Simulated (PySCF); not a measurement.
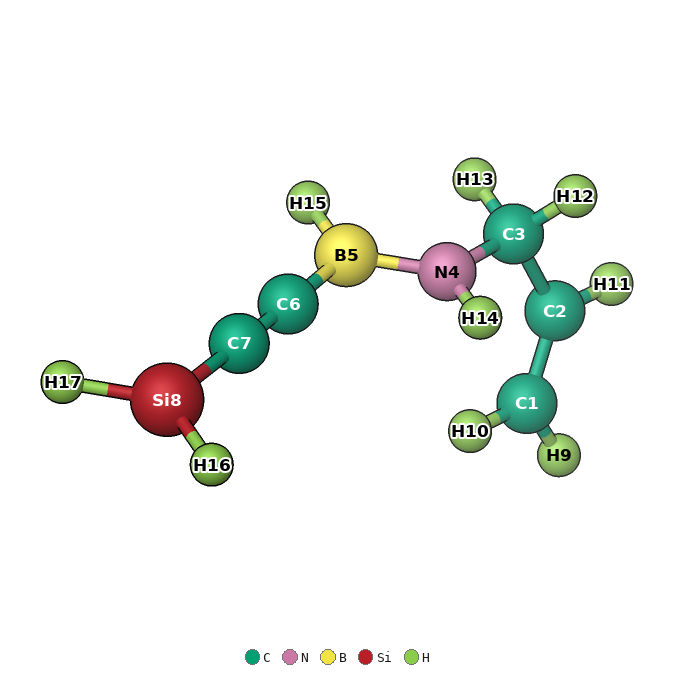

The species is neutral and a spin doublet. Computed geometry: GFN2-xTB optimisation. No frequency run is at hand to confirm it as a minimum. Properties computed with UKS B3LYP, pcH-1 on B C H N Si, non-relativistic (PySCF 2.14.0).

Give the isotropic hyperfine couplings (Fermi-contact term alone) of C1, C2, C3, N4, B5, C6, C7, Si8, H9, H10, H11, H12, H13, H14, H15, H16, H17.

```tsv
atom	isotope	a_iso (MHz)
C1	13C	−0.2
C2	13C	3.8
C3	13C	−2.2
N4	14N	3.0
B5	11B	−8.7
C6	13C	16.2
C7	13C	−40.6
Si8	29Si	−134.9
H9	1H	0.0
H10	1H	0.0
H11	1H	0.4
H12	1H	5.7
H13	1H	0.2
H14	1H	−3.9
H15	1H	0.1
H16	1H	−49.6
H17	1H	−50.0
```

The geometry is semi-empirical. Around B, Si such bond lengths and angles can be off by a tenth of an ångström or more and by several degrees, and values that hang on the shape move with them.

Timing: the PySCF run behind this (17 atoms in its input) took 2.4 min (wall time) on one thread of Intel Xeon at 2.7 GHz, with a peak memory of 0.98 GiB. The host was shared with other jobs, which can slow a run.
